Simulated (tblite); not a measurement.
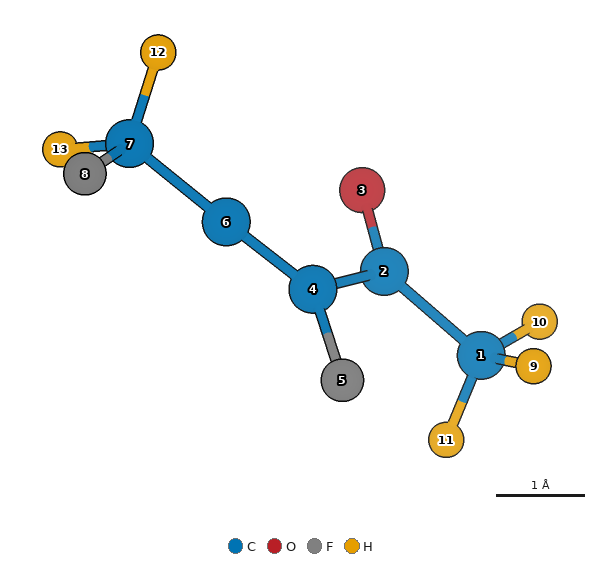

The structure as given in the input (ball-and-stick view, seen at a tilt; atoms are numbered from 1 in the order of the input). Bond lengths as drawn: C–C 1.29 to 1.49 Å, C–F 1.33 to 1.36 Å, C–H 1.09 to 1.11 Å and C–O 1.25 Å.

**Geometry relaxation, with input and output: C5H5F2O (part 1 of 2)**

C5H5F2O, multiplicity 2, computed with GFN2-xTB geometry optimisation, gas phase (tblite 0.8.0).

It belongs to a series of runs on one base structure; here: H removed from sp2 C.

What the program printed
```
step      E/eV     max force
  0    -724.95380    3.205
  1    -725.02659    3.563
  2    -725.10173    0.522
  3    -725.10780    0.265
  4    -725.11814    0.512
  5    -725.12428    0.400
  6    -725.12992    0.244
  7    -725.13344    0.213
  8    -725.13624    0.270
  9    -725.14143    0.359
 10    -725.14618    0.277
 11    -725.14917    0.134
 12    -725.15067    0.097
 13    -725.15178    0.116
 14    -725.15270    0.116
 15    -725.15366    0.091
 16    -725.15468    0.116
 17    -725.15583    0.123
 18    -725.15701    0.109
 19    -725.15812    0.105
 20    -725.15921    0.093
 21    -725.16056    0.140
 22    -725.16246    0.187
 23    -725.16508    0.206
 24    -725.16858    0.195
 25    -725.17343    0.243
 26    -725.18074    0.310
 27    -725.19187    0.386
 28    -725.20703    0.476
 29    -725.22087    0.406
 30    -725.19342    0.712
 31    -725.24343    0.374
 32    -725.24971    0.243
 33    -725.25846    0.214
 34    -725.26600    0.185
 35    -725.27015    0.164
 36    -725.27406    0.156
 37    -725.27641    0.095
 38    -725.27755    0.094
 39    -725.27860    0.126
 40    -725.27987    0.109
 41    -725.28100    0.069
 42    -725.28184    0.062
 43    -725.28252    0.085
 44    -725.28316    0.086
 45    -725.28376    0.059
 46    -725.28420    0.050
 47    -725.28453    0.062
 48    -725.28485    0.058
 49    -725.28520    0.055
 50    -725.28554    0.044
 51    -725.28580    0.044
 52    -725.28603    0.046
 53    -725.28634    0.046
 54    -725.28674    0.054
 55    -725.28719    0.070
 56    -725.28770    0.074
 57    -725.28841    0.080
 58    -725.28948    0.102
 59    -725.29092    0.121
 60    -725.29252    0.131
 61    -725.29391    0.082
 62    -725.29502    0.094
 63    -725.29637    0.105
 64    -725.29843    0.215
 65    -725.30126    0.337
 66    -725.30431    0.319
 67    -725.30939    0.123
 68    -725.31092    0.179
 69    -725.31241    0.128
 70    -725.31420    0.097
 71    -725.31589    0.152
 72    -725.31638    0.137
 73    -725.31733    0.095
 74    -725.31812    0.104
 75    -725.31920    0.107
 76    -725.32060    0.119
 77    -725.32209    0.118
 78    -725.32335    0.079
 79    -725.32366    0.118
 80    -725.32461    0.090
 81    -725.32519    0.064
 82    -725.32638    0.062
 83    -725.32699    0.060
 84    -725.32751    0.068
 85    -725.32811    0.073
 86    -725.32890    0.076
 87    -725.32959    0.078
 88    -725.33001    0.051
 89    -725.33036    0.066
 90    -725.33066    0.045
 91    -725.33097    0.034
 92    -725.33127    0.040
 93    -725.33176    0.045
 94    -725.33220    0.045
 95    -725.33271    0.062
 96    -725.33328    0.079
 97    -725.33410    0.073
 98    -725.33505    0.135
 99    -725.33603    0.077
100    -725.33732    0.113
101    -725.33784    0.077
102    -725.33816    0.052
103    -725.33848    0.043
104    -725.33882    0.053
105    -725.33908    0.068
106    -725.33921    0.034
107    -725.33936    0.018
108    -725.33940    0.017
109    -725.33944    0.014
110    -725.33946    0.011
111    -725.33948    0.011
112    -725.33950    0.013
113    -725.33954    0.019
114    -725.33960    0.025
115    -725.33972    0.030
116    -725.33990    0.041
117    -725.34014    0.055
118    -725.34040    0.051
119    -725.34066    0.037
120    -725.34086    0.034
121    -725.34102    0.021
122    -725.34110    0.012
123    -725.34112    0.008
```

Trajectory as extended XYZ (Å, eV, eV/Å), 36 of the 124 frames kept, from step=0 to step=123
```
13
Properties=species:S:1:pos:R:3:forces:R:3 step=0 energy=-724.95380
C    -2.4704   -0.0833   -0.0131   -0.6080   0.1950   0.2530
C    -1.0577   -0.3167    0.3923    0.4080  -1.9270   2.5280
O    -0.7615   -1.0234    1.3785   -0.5700   1.6540  -2.2500
C     0.0006    0.3134   -0.4417    0.6510  -0.6020   0.8120
F    -0.4275    1.0179   -1.4862   -0.7300   0.6140  -0.8930
C     1.2605    0.1708   -0.1844    0.8960  -0.2390   0.3390
C     2.6715   -0.0092    0.1433   -1.3930  -0.1140   0.2090
F     3.4145    0.7446   -0.7081    0.7670   0.3450  -0.3930
H    -2.6399    0.9806   -0.1989    0.0600  -0.1680  -0.2230
H    -3.1536   -0.3910    0.7995    0.4140  -0.0120  -0.3600
H    -2.7084   -0.6651   -0.9102    0.1060   0.2360   0.1110
H     2.8921    0.3152    1.1659   -0.0270   0.1890   0.0750
H     2.9753   -1.0532    0.0451    0.0270  -0.1690  -0.2070
13
Properties=species:S:1:pos:R:3:forces:R:3 step=4 energy=-725.11814
C    -2.4783   -0.0755   -0.0064    0.0250   0.0250   0.0750
C    -1.0665   -0.3418    0.4205    0.0130   0.2870  -0.3600
O    -0.7666   -1.0119    1.3649    0.0440  -0.3000   0.4120
C     0.0160    0.3002   -0.4310   -0.1450  -0.1040   0.0700
F    -0.4594    1.0237   -1.4936   -0.1730  -0.0490   0.0720
C     1.2700    0.1626   -0.1753    0.1430   0.0040  -0.0120
C     2.6496   -0.0129    0.1498   -0.0110   0.1210  -0.1240
F     3.4511    0.7484   -0.7116    0.0900  -0.1060   0.1330
H    -2.6352    0.9779   -0.2167    0.0430   0.0470  -0.0830
H    -3.1434   -0.3976    0.7913   -0.0230  -0.0170  -0.0080
H    -2.7001   -0.6477   -0.9044    0.0460   0.0340  -0.0870
H     2.8868    0.3292    1.1652   -0.0340   0.0760  -0.0070
H     2.9718   -1.0540    0.0295   -0.0160  -0.0170  -0.0800
13
Properties=species:S:1:pos:R:3:forces:R:3 step=7 energy=-725.13344
C    -2.4742   -0.0686   -0.0017    0.0230  -0.0220  -0.0590
C    -1.0646   -0.3445    0.4260    0.0090  -0.0540   0.1350
O    -0.7737   -1.0209    1.3777   -0.0570   0.0090  -0.0260
C     0.0109    0.2873   -0.4264    0.0060  -0.0230   0.0570
F    -0.4931    1.0132   -1.4778   -0.0200  -0.0670   0.0660
C     1.2700    0.1621   -0.1780    0.0650   0.1230  -0.1610
C     2.6528   -0.0064    0.1434   -0.0340  -0.0050  -0.0190
F     3.4831    0.7379   -0.6975   -0.0050   0.0060   0.0080
H    -2.6276    0.9822   -0.2362    0.0350   0.0060   0.0890
H    -3.1427   -0.4042    0.7886   -0.0190   0.0860  -0.0430
H    -2.6888   -0.6316   -0.9085    0.0460  -0.0390  -0.0550
H     2.8781    0.3454    1.1610   -0.0300  -0.0470  -0.0400
H     2.9655   -1.0516    0.0117   -0.0190   0.0270   0.0490
13
Properties=species:S:1:pos:R:3:forces:R:3 step=11 energy=-725.14917
C    -2.4633   -0.0675   -0.0097    0.0100  -0.0060   0.0400
C    -1.0637   -0.3551    0.4523   -0.0300  -0.1000  -0.0010
O    -0.7927   -1.0387    1.4027    0.0240   0.0320   0.0200
C     0.0084    0.2700   -0.4052   -0.0300   0.1110  -0.0680
F    -0.5376    0.9829   -1.4448   -0.0420   0.0150  -0.0750
C     1.2828    0.1987   -0.2306    0.0300   0.0090  -0.0230
C     2.6506    0.0010    0.1300    0.0220  -0.0090   0.0160
F     3.5170    0.7297   -0.6820    0.0180   0.0430  -0.0590
H    -2.6070    0.9883   -0.2310    0.0620  -0.0210   0.0290
H    -3.1497   -0.3868    0.7707   -0.0510  -0.0200  -0.0540
H    -2.6615   -0.6249   -0.9274    0.0500   0.0300   0.0710
H     2.8590    0.3490    1.1497   -0.0390  -0.0240   0.0710
H     2.9531   -1.0461    0.0076   -0.0260  -0.0590   0.0310
13
Properties=species:S:1:pos:R:3:forces:R:3 step=14 energy=-725.15270
C    -2.4604   -0.0689   -0.0069    0.0100  -0.0080   0.0320
C    -1.0640   -0.3629    0.4547    0.0640   0.0910  -0.0320
O    -0.7915   -1.0388    1.4086    0.0680  -0.0080   0.0080
C     0.0075    0.2772   -0.4072    0.0230  -0.0290  -0.0050
F    -0.5470    0.9804   -1.4488   -0.0260   0.0050  -0.0290
C     1.2852    0.2067   -0.2427   -0.0630   0.0020  -0.0040
C     2.6515    0.0013    0.1293   -0.0260   0.0140  -0.0110
F     3.5202    0.7319   -0.6846   -0.0270  -0.0520   0.0580
H    -2.5967    0.9875   -0.2247    0.0510   0.0120   0.0100
H    -3.1575   -0.3858    0.7630   -0.0440  -0.0430   0.0070
H    -2.6527   -0.6230   -0.9247    0.0140   0.0030  -0.0200
H     2.8523    0.3450    1.1542   -0.0230  -0.0090  -0.0160
H     2.9486   -1.0501    0.0120   -0.0220   0.0250   0.0020
13
Properties=species:S:1:pos:R:3:forces:R:3 step=18 energy=-725.15701
C    -2.4528   -0.0717    0.0028    0.0050   0.0050  -0.0390
C    -1.0537   -0.3596    0.4620   -0.0510  -0.0570   0.0520
O    -0.7705   -1.0355    1.4138    0.0650   0.0580  -0.0410
C     0.0030    0.2809   -0.4156   -0.0610   0.0050  -0.0290
F    -0.5703    0.9731   -1.4569    0.0420  -0.0230   0.0110
C     1.2814    0.2202   -0.2634    0.0340   0.0160  -0.0210
C     2.6414    0.0030    0.1274   -0.0520  -0.0330   0.0290
F     3.5258    0.7218   -0.6724    0.0220   0.0130   0.0060
H    -2.5681    0.9883   -0.2128   -0.0550  -0.0070   0.0400
H    -3.1743   -0.3951    0.7509    0.1090   0.0100   0.0010
H    -2.6323   -0.6152   -0.9253    0.0150   0.0180  -0.0070
H     2.8331    0.3399    1.1556   -0.0340   0.0210   0.0080
H     2.9330   -1.0496    0.0161   -0.0400  -0.0240  -0.0110
13
Properties=species:S:1:pos:R:3:forces:R:3 step=21 energy=-725.16056
C    -2.4455   -0.0741    0.0059    0.0340  -0.0030   0.0170
C    -1.0486   -0.3575    0.4681    0.0830  -0.0130  -0.1120
O    -0.7390   -1.0258    1.4150   -0.0470  -0.0080   0.0800
C    -0.0048    0.2822   -0.4256    0.0610   0.0180   0.0060
F    -0.5808    0.9653   -1.4653   -0.0360   0.0210  -0.0640
C     1.2763    0.2335   -0.2835   -0.0090   0.0050  -0.0280
C     2.6248   -0.0001    0.1299    0.0640   0.0200  -0.0140
F     3.5293    0.7129   -0.6581   -0.0010  -0.0050   0.0190
H    -2.5551    0.9888   -0.1951   -0.0880   0.0110   0.0150
H    -3.1705   -0.4031    0.7441    0.0460  -0.0250   0.0580
H    -2.6146   -0.6073   -0.9292   -0.0010   0.0200  -0.0200
H     2.8112    0.3384    1.1577   -0.0540   0.0080   0.0410
H     2.9129   -1.0527    0.0184   -0.0520  -0.0500   0.0020
13
Properties=species:S:1:pos:R:3:forces:R:3 step=25 energy=-725.17343
C    -2.4065   -0.0836    0.0212   -0.0390  -0.0090   0.0330
C    -1.0010   -0.3577    0.4642   -0.0100   0.1900   0.0630
O    -0.6474   -0.9793    1.4299   -0.1670   0.0500  -0.1690
C    -0.0140    0.2960   -0.4736    0.0950  -0.0030  -0.1180
F    -0.6294    0.9407   -1.5158    0.0070  -0.0380   0.0590
C     1.2713    0.2832   -0.3673    0.1410   0.0420  -0.0740
C     2.5813   -0.0070    0.1374   -0.0490   0.0190  -0.0120
F     3.5473    0.6765   -0.5955    0.0580  -0.0750   0.0670
H    -2.5479    0.9892   -0.1226    0.0220  -0.0950   0.0140
H    -3.1262   -0.4486    0.7460    0.0170  -0.1290   0.0370
H    -2.5534   -0.5651   -0.9477   -0.0890   0.0260   0.0920
H     2.7063    0.3345    1.1778   -0.0100  -0.1110  -0.0750
H     2.8152   -1.0784    0.0283    0.0240   0.1350   0.0830
13
Properties=species:S:1:pos:R:3:forces:R:3 step=28 energy=-725.20703
C    -2.3425   -0.1022    0.0564   -0.1210   0.0990  -0.0120
C    -0.9035   -0.3028    0.4385   -0.4330  -0.0860   0.1770
O    -0.5189   -0.8776    1.4226    0.1290   0.1730  -0.2870
C     0.0035    0.3208   -0.5905   -0.3090   0.0900   0.0170
F    -0.6996    0.8959   -1.6095    0.1460  -0.0300   0.0450
C     1.2903    0.3768   -0.5325    0.3080   0.0500  -0.1160
C     2.4977   -0.0130    0.1476   -0.1440  -0.0200  -0.0240
F     3.5841    0.5871   -0.4551    0.2140  -0.0770   0.1090
H    -2.5663    0.9677    0.0176    0.0720  -0.0930   0.0250
H    -3.0112   -0.5728    0.7804    0.1810  -0.0670  -0.2150
H    -2.4782   -0.4821   -0.9619   -0.1890  -0.0690   0.2940
H     2.5057    0.3043    1.2024    0.0100  -0.0290  -0.0630
H     2.6344   -1.1016    0.0662    0.1380   0.0590   0.0500
13
Properties=species:S:1:pos:R:3:forces:R:3 step=32 energy=-725.24971
C    -2.3161   -0.1087    0.0858    0.0410   0.0130  -0.1100
C    -0.8642   -0.2482    0.4068    0.0590  -0.0620  -0.0750
O    -0.4105   -0.7849    1.3803    0.1010   0.0320   0.0300
C     0.0111    0.3496   -0.6707    0.0390   0.1790   0.0570
F    -0.7076    0.8813   -1.6919    0.0270   0.0040  -0.0030
C     1.3083    0.4245   -0.6301   -0.1720  -0.0510  -0.0330
C     2.4335   -0.0196    0.1555    0.1030  -0.0330  -0.0140
F     3.6047    0.5138   -0.3439    0.0910  -0.0620   0.1350
H    -2.5943    0.9413    0.1177   -0.0290   0.0940   0.0600
H    -2.9040   -0.6757    0.7992   -0.0680  -0.0380  -0.0270
H    -2.4719   -0.4409   -0.9393   -0.1980  -0.1220   0.0720
H     2.3763    0.2799    1.2136   -0.0720   0.0910  -0.0570
H     2.5302   -1.1120    0.0993    0.0770  -0.0450  -0.0340
13
Properties=species:S:1:pos:R:3:forces:R:3 step=35 energy=-725.27015
C    -2.2988   -0.1132    0.1038    0.0240  -0.0690  -0.0410
C    -0.8296   -0.2128    0.3712    0.0350   0.1450  -0.0670
O    -0.3250   -0.7091    1.3415   -0.0150  -0.0800   0.1240
C     0.0156    0.3911   -0.7207    0.1210   0.0280  -0.0730
F    -0.6991    0.8827   -1.7607   -0.0300   0.0260   0.0720
C     1.3172    0.4390   -0.6823    0.0610  -0.0350   0.0040
C     2.3996   -0.0301    0.1619   -0.0570  -0.0350  -0.0050
F     3.6175    0.4582   -0.2540    0.0340   0.0150   0.0430
H    -2.6265    0.9236    0.1941    0.0570  -0.0780   0.0510
H    -2.8258   -0.7475    0.8097   -0.0880   0.0670   0.0610
H    -2.5035   -0.4306   -0.9146   -0.0750  -0.0320  -0.0630
H     2.2831    0.2752    1.2148   -0.0850   0.0710  -0.0690
H     2.4709   -1.1260    0.1175    0.0180  -0.0230  -0.0370
13
Properties=species:S:1:pos:R:3:forces:R:3 step=39 energy=-725.27860
C    -2.2901   -0.1221    0.1009    0.0000  -0.0100   0.0330
C    -0.8149   -0.2009    0.3673   -0.0020  -0.0910   0.0480
O    -0.3158   -0.6969    1.3441   -0.0300   0.0790  -0.0940
C     0.0284    0.4021   -0.7314   -0.0390  -0.0420   0.0170
F    -0.7093    0.8823   -1.7590    0.0460   0.0630   0.0200
C     1.3309    0.4438   -0.7087    0.0360  -0.0390  -0.0130
C     2.3936   -0.0342    0.1572   -0.0160   0.0080  -0.0160
F     3.6300    0.4425   -0.2180   -0.0440   0.0120   0.0150
H    -2.6210    0.9103    0.2184    0.0480  -0.0130  -0.0390
H    -2.8184   -0.7501    0.8141    0.0200   0.0070   0.0170
H    -2.5185   -0.4325   -0.9172    0.0250   0.0150   0.0320
H     2.2418    0.2872    1.2003   -0.0500  -0.0020  -0.0230
H     2.4588   -1.1312    0.1144    0.0050   0.0130   0.0030
13
Properties=species:S:1:pos:R:3:forces:R:3 step=42 energy=-725.28184
C    -2.2823   -0.1316    0.1077    0.0280   0.0290   0.0060
C    -0.8054   -0.1983    0.3589    0.0320  -0.0080  -0.0450
O    -0.2903   -0.6730    1.3361   -0.0110  -0.0210   0.0390
C     0.0305    0.4029   -0.7476    0.0060  -0.0050  -0.0080
F    -0.7028    0.8984   -1.7702   -0.0150   0.0170   0.0270
C     1.3345    0.4405   -0.7284   -0.0330  -0.0300   0.0010
C     2.3791   -0.0398    0.1584   -0.0210   0.0230  -0.0330
F     3.6227    0.4346   -0.1915   -0.0300   0.0040   0.0220
H    -2.6095    0.8992    0.2353    0.0060   0.0520  -0.0220
H    -2.8043   -0.7604    0.8256    0.0410  -0.0090  -0.0310
H    -2.5164   -0.4260   -0.9133    0.0010  -0.0340   0.0390
H     2.1990    0.2913    1.1950   -0.0190  -0.0490  -0.0320
H     2.4409   -1.1374    0.1162    0.0150   0.0320   0.0360
13
Properties=species:S:1:pos:R:3:forces:R:3 step=46 energy=-725.28420
C    -2.2709   -0.1311    0.1113   -0.0020   0.0090  -0.0100
C    -0.7935   -0.2004    0.3543   -0.0070   0.0380   0.0310
O    -0.2782   -0.6632    1.3378    0.0220  -0.0290  -0.0260
C     0.0308    0.3999   -0.7580   -0.0060   0.0150  -0.0050
F    -0.7092    0.9101   -1.7673   -0.0330  -0.0120   0.0000
C     1.3346    0.4362   -0.7483    0.0150   0.0050  -0.0120
C     2.3666   -0.0405    0.1526    0.0070  -0.0310   0.0250
F     3.6164    0.4320   -0.1683   -0.0080   0.0360  -0.0090
H    -2.5947    0.9015    0.2409    0.0020   0.0030  -0.0170
H    -2.7886   -0.7654    0.8264    0.0220   0.0160   0.0170
H    -2.5116   -0.4283   -0.9063   -0.0010  -0.0140  -0.0110
H     2.1623    0.2862    1.1845   -0.0210   0.0020   0.0280
H     2.4316   -1.1365    0.1227    0.0110  -0.0380  -0.0100
13
Properties=species:S:1:pos:R:3:forces:R:3 step=49 energy=-725.28520
C    -2.2660   -0.1284    0.1103    0.0050  -0.0120   0.0270
C    -0.7889   -0.1977    0.3567    0.0020  -0.0110  -0.0170
O    -0.2712   -0.6663    1.3366   -0.0120   0.0110  -0.0530
C     0.0304    0.3995   -0.7611   -0.0150   0.0330   0.0220
F    -0.7166    0.9123   -1.7639    0.0050  -0.0200  -0.0020
C     1.3342    0.4333   -0.7540    0.0250  -0.0110  -0.0030
C     2.3620   -0.0444    0.1534   -0.0210   0.0080  -0.0030
F     3.6094    0.4385   -0.1630   -0.0080   0.0020   0.0160
H    -2.5893    0.9049    0.2378   -0.0060  -0.0100  -0.0280
H    -2.7795   -0.7618    0.8288   -0.0100   0.0180   0.0200
H    -2.5074   -0.4320   -0.9064    0.0150   0.0080   0.0280
H     2.1477    0.2839    1.1839   -0.0010  -0.0230   0.0020
H     2.4308   -1.1411    0.1230    0.0220   0.0060  -0.0090
13
Properties=species:S:1:pos:R:3:forces:R:3 step=53 energy=-725.28634
C    -2.2620   -0.1276    0.1148   -0.0160   0.0060  -0.0110
C    -0.7848   -0.1932    0.3505   -0.0030  -0.0030   0.0180
O    -0.2627   -0.6670    1.3250    0.0240  -0.0260   0.0300
C     0.0306    0.4091   -0.7643    0.0120  -0.0200  -0.0190
F    -0.7183    0.9168   -1.7667    0.0060   0.0070  -0.0250
C     1.3353    0.4262   -0.7618   -0.0290   0.0230  -0.0070
C     2.3549   -0.0492    0.1546    0.0220   0.0060  -0.0070
F     3.6000    0.4468   -0.1511    0.0190   0.0030   0.0300
H    -2.5870    0.9057    0.2304   -0.0150   0.0130  -0.0020
H    -2.7700   -0.7570    0.8400   -0.0170   0.0180   0.0320
H    -2.5072   -0.4388   -0.8974    0.0000  -0.0180  -0.0170
H     2.1294    0.2736    1.1845   -0.0060  -0.0180   0.0020
H     2.4373   -1.1449    0.1238    0.0000   0.0090  -0.0230
13
Properties=species:S:1:pos:R:3:forces:R:3 step=56 energy=-725.28770
C    -2.2616   -0.1241    0.1158   -0.0130   0.0170   0.0160
C    -0.7851   -0.1999    0.3550   -0.0070   0.0050   0.0360
O    -0.2633   -0.6880    1.3229    0.0010   0.0080  -0.0140
C     0.0275    0.4111   -0.7577    0.0010  -0.0660  -0.0340
F    -0.7264    0.9172   -1.7577    0.0210   0.0160  -0.0200
C     1.3317    0.4204   -0.7656    0.0340   0.0430   0.0230
C     2.3554   -0.0497    0.1500    0.0270  -0.0010   0.0100
F     3.5965    0.4652   -0.1394    0.0140   0.0290   0.0000
H    -2.5798    0.9144    0.2033    0.0030   0.0100  -0.0010
H    -2.7792   -0.7290    0.8561   -0.0040   0.0080  -0.0220
H    -2.4987   -0.4533   -0.8937   -0.0300  -0.0410   0.0300
H     2.1207    0.2590    1.1819   -0.0200  -0.0150   0.0140
H     2.4580   -1.1428    0.1113   -0.0260  -0.0160  -0.0380
13
Properties=species:S:1:pos:R:3:forces:R:3 step=60 energy=-725.29252
C    -2.2694   -0.1094    0.1262    0.0470  -0.0070  -0.0080
C    -0.7901   -0.2070    0.3562    0.0280  -0.0250  -0.1260
O    -0.2634   -0.7320    1.3020   -0.0480   0.0660   0.0050
C     0.0294    0.4011   -0.7598    0.0070   0.0200   0.0150
F    -0.7165    0.9331   -1.7551   -0.0050  -0.0650   0.0460
C     1.3347    0.4168   -0.7656    0.0080   0.0180   0.0280
C     2.3654   -0.0537    0.1435   -0.0580  -0.0050   0.0270
F     3.5888    0.5258   -0.0940   -0.0390   0.0090   0.0060
H    -2.5788    0.9360    0.1324    0.0500  -0.0290  -0.0080
H    -2.7924   -0.6548    0.9087    0.0070   0.0170  -0.0360
H    -2.5108   -0.5174   -0.8563   -0.0190   0.0160   0.0860
H     2.0865    0.2019    1.1805    0.0340  -0.0340   0.0160
H     2.5119   -1.1400    0.0636   -0.0110   0.0200  -0.0510
```

Cost: the GFN2-xTB geometry optimisation behind this (13 atoms in its input) took 0.53 s on one thread of Intel Xeon Platinum 8581C, with a peak memory of 0.18 GiB. The host was shared with other jobs.
